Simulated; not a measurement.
Consider Al₂P₂H (slab).

```cif
data_structure
_symmetry_space_group_name_H-M 'P 1'
_symmetry_Int_Tables_number 1
_cell_length_a 7.8526
_cell_length_b 7.8526
_cell_length_c 18.0088
_cell_angle_alpha 90.000
_cell_angle_beta 90.000
_cell_angle_gamma 120.000
_cell_volume 961.71
loop_
_atom_site_label
_atom_site_type_symbol
_atom_site_fract_x
_atom_site_fract_y
_atom_site_fract_z
_atom_site_occupancy
Al1 Al 0.16667 0.33333 0.22260 1
Al2 Al 0.16667 0.83333 0.22260 1
Al3 Al 0.66667 0.33333 0.22260 1
Al4 Al 0.66667 0.83333 0.22260 1
P1 P 0.33333 0.16667 0.22211 1
P2 P 0.33333 0.66667 0.22211 1
P3 P 0.83333 0.16667 0.22211 1
P4 P 0.83333 0.66667 0.22211 1
H1 H 0.40258 0.59742 0.30090 1
H2 H 0.59742 0.40258 0.30090 1
```

A point of a scan over the structure, not its minimum; not relaxed (largest force 1.7 eV/Å); PAW files of the earlier set (soft_1).

Method: DFT PBE+D3(BJ), scalar-relativistic, plane waves, PAW.

> Predict the valence pseudo-density and electron localisation function between the atoms.

Al–H (1.70 Å): ρ at the midpoint is about 0.38 e/Å³; the ELF climbs to about 1 towards the hydrogen.
Al–P (2.27 Å): ρ is about 0.58 e/Å³ halfway; the ELF peaks at about 0.95 between the atoms: a covalent bond.

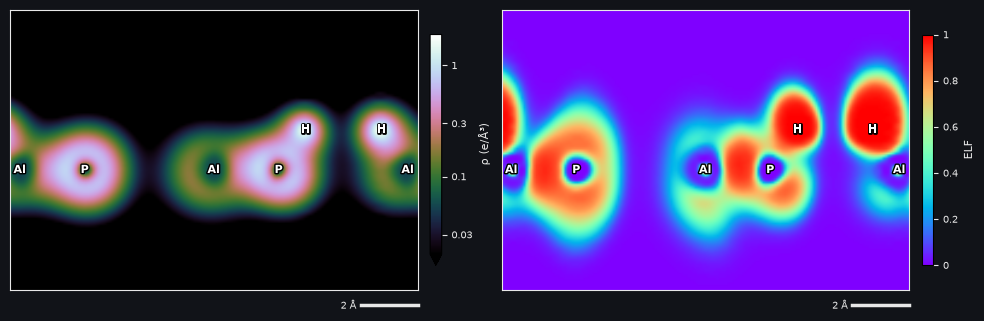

Computed valence pseudo-density and electron localisation function on the (110) plane of the calculation cell, a cut from vacuum to vacuum, in this order. 

Core electrons are frozen (PAW), and the valence fields are smoothed inside the atomic spheres.

Run time: the PBE+D3(BJ) single point behind this (10 atoms in its input) took 27 s of wall time on one thread of Intel Xeon 6975P-C (Granite Rapids), with a peak memory of 0.91 GiB. Launch command: `dft run input.yaml --threads 1 --pin off --max-ram 3072MiB --backend cpu --events-out ev --progress --plain --runs-dir out`. The host was shared with other jobs. The program was a development build.
